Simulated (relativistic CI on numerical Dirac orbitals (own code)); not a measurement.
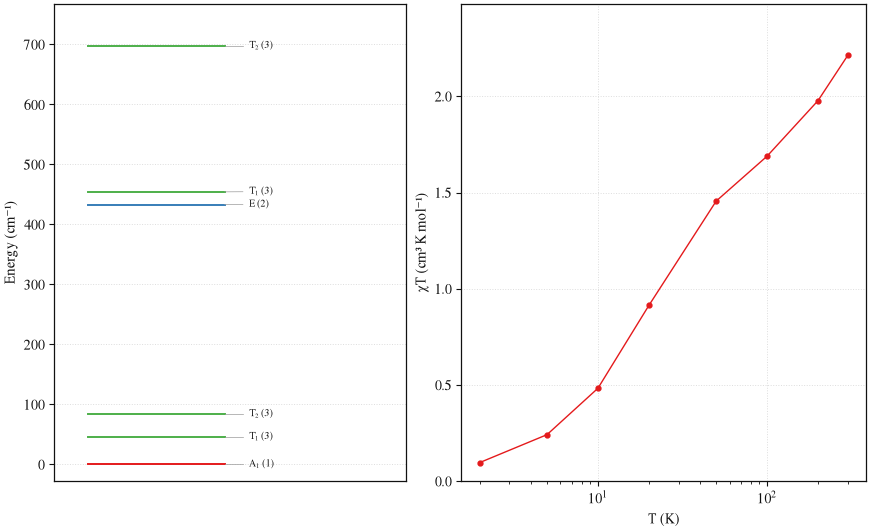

Fe⁴⁺ (3d⁴) in a field of Td symmetry with 10Dq = −14,950 cm⁻¹. Labels give the double-group representation and, in brackets, the degeneracy; the lowest 6 of 91 levels are drawn. The calculation used relativistic CI on Dirac orbitals, KLI exchange-only orbitals, Breit term, model QED, valence Slater integrals scaled by 0.8. One open-shell configuration in a parametric field without covalency; powder susceptibility by Van Vleck's formula.

Q: What are the ground level and the first gap?

A: The free ion's lowest level is ⁵D₀. The ground level is A₁, a singlet, with total spin S = 1.99 (from expectation values). The next level lies at 46 cm⁻¹ (T₁). The field lowers the ground state by 5,550 cm⁻¹ against the free ion. χT is 0.0967 cm³ K mol⁻¹ at 2 K, 1.46 at 50 K and 2.21 at 300 K, an effective moment of 4.21 μB at room temperature.
